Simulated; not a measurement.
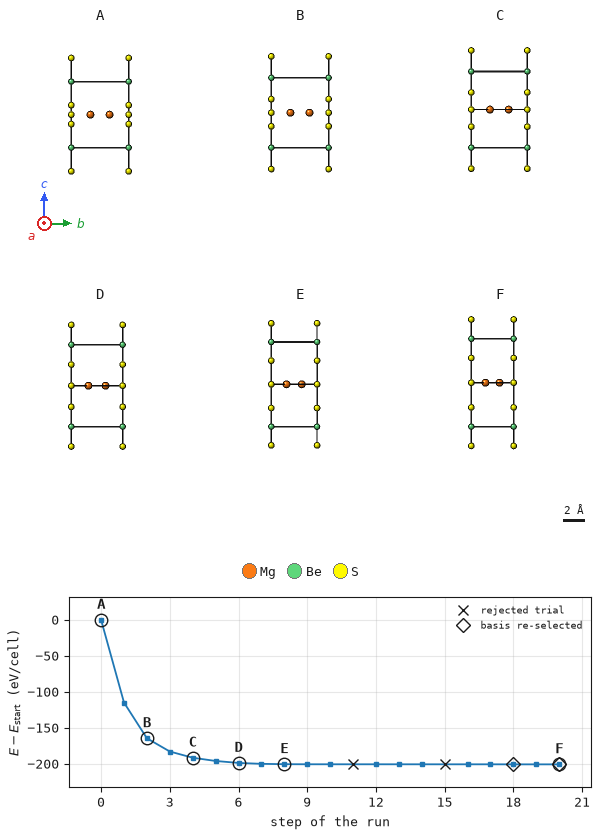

Frames of a relaxation of solid Mg2BeS3 (a generated structure, set up in P6/mmm) (coarse preliminary run), marked on the history of the run. The picture is a ball-and-stick view of the cell of the calculation, seen along the a axis.

These are results of an electronic-structure code, DFT PBE, scalar-relativistic, plane waves, PAW, not measurements. (plane-wave cutoff 420 eV; k-point mesh 3 × 3 × 4; occupations gaussian; smearing width 0.1 eV; no spin polarisation; cell and atoms relaxed; force threshold 0.04 eV/Å; at most 70 steps)

Question: What happens along the run?

Answer: The largest moves relative to the cell, 1.19 Å, are those of S atoms. Mg and Be stay in place. The volume changes by −27.5 %, with a = b 6.516 → 4.811 Å (−26.2 %), c 6.496 → 8.643 Å (+33.1 %). Among the contacts that change: S–S 1.856 → 4.859 Å, S–S 0.928 → 2.429 Å, Mg–Mg 3.762 → 2.778 Å, Mg–S 3.762 → 2.778 Å. New near contacts form, among them: Mg–S (3.76 → 2.78 Å). Near contacts open, among them: S–S (1.86 → 4.86 Å). The space group stays P6/mmm (No. 191). Over 16 accepted moves (20 points after the start) the energy falls by 200.669 eV per cell of the calculation. The largest force component goes from 390 to 0.0096 eV/Å. The pressure goes from 156.94 to 0.16 GPa. The line search rejected the trial steps at points 11, 15 of the run, counted from 0. At 2 points the geometry stayed and the basis and grid were re-selected for the new cell (energy shift of 57.0 meV per cell of the calculation at most each time). The run took 91 s on 1 thread of Arm Neoverse V1 (shared host), peak memory 0.44 GiB. Energy changes below include the shifts from bases selected anew. From step 0 to 2: S atoms move most (0.35 Å), volume +5.6 %, energy −164.487 eV per cell of the calculation. From step 2 to 4: S atoms move most (0.23 Å), volume +4.1 %, energy −26.991 eV per cell of the calculation. From step 4 to 6: S atoms move most (0.27 Å), volume −9.5 %, energy −7.239 eV per cell of the calculation. From step 6 to 8: S atoms move most (0.18 Å), volume −18.0 %, energy −1.727 eV per cell of the calculation. From step 8 to 20: volume −11.0 %, energy −0.225 eV per cell of the calculation.

| step | E − E(0), meV/atom | largest force component, eV/Å | pressure, GPa | volume, Å³/atom | note |
| --- | --- | --- | --- | --- | --- |
| 0 | 0.00 | 392.2454 | 156.94 | 39.810 |  |
| 1 | -19143.64 | 184.4959 | 87.39 | 40.168 |  |
| 2 | -27414.51 | 76.9186 | 41.11 | 42.026 |  |
| 3 | -30473.92 | 35.8695 | 19.77 | 43.619 |  |
| 4 | -31913.08 | 17.3259 | 9.67 | 43.741 |  |
| 5 | -32661.77 | 9.4496 | 4.16 | 42.466 |  |
| 6 | -33119.59 | 4.1593 | 0.13 | 39.580 |  |
| 7 | -33324.96 | 0.9663 | -1.03 | 35.991 |  |
| 8 | -33407.42 | 0.4962 | -0.80 | 32.443 |  |
| 9 | -33425.79 | 0.2146 | 0.23 | 29.640 |  |
| 10 | -33427.48 | 0.1043 | 0.21 | 29.376 |  |
| 11 | -33394.44 | 0.8651 | 0.67 | 26.889 | rejected |
| 12 | -33428.87 | 0.2607 | 0.11 | 29.294 |  |
| 13 | -33430.92 | 0.3734 | 0.12 | 29.096 |  |
| 14 | -33433.14 | 0.4181 | 0.11 | 28.864 |  |
| 15 | -33432.09 | 0.2082 | 0.05 | 28.357 | rejected |
| 16 | -33435.10 | 0.0474 | -0.01 | 28.880 |  |
| 17 | -33435.09 | 0.0085 | -0.02 | 28.936 |  |
| 18 | -33444.59 | 0.0243 | 0.22 | 28.936 | same geometry, new basis |
| 19 | -33444.88 | 0.0094 | 0.16 | 28.873 |  |
| 20 | -33444.87 | 0.0096 | 0.16 | 28.873 | same geometry, new basis |
